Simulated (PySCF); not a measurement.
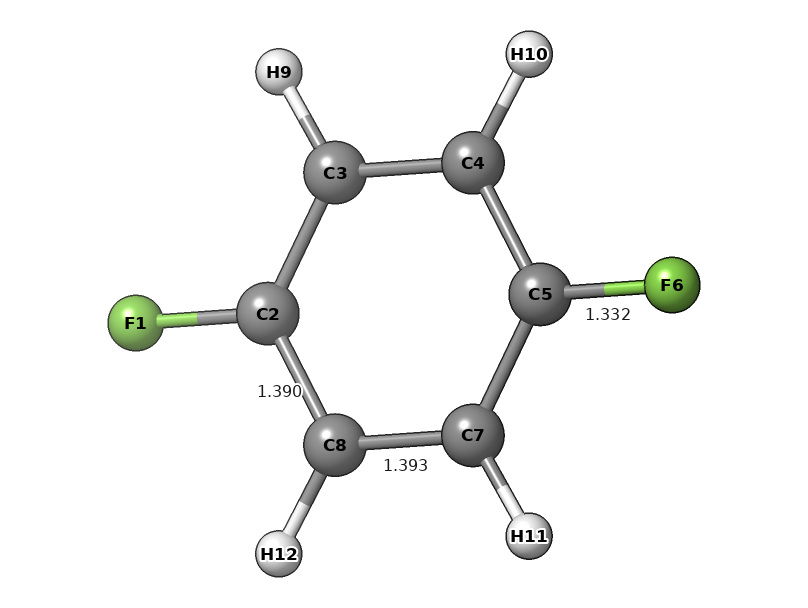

The numbers beside the sticks are distances in Å. Sticks don't show bond order. The computed structure is the end point of a PBE0-D3(BJ)/def2-SVP optimisation. No frequency run is at hand to confirm it as a minimum.

### Assign a bond order to each marked bond.

C2–C8 aromatic; C5–F6 single; C7–C8 aromatic.

### Write the SMILES.

Fc1ccc(F)cc1

The PBE0-D3(BJ)/def2-SVP geometry optimisation behind this (12 atoms in its input) took 34 s of wall time on one thread (processor not recorded).
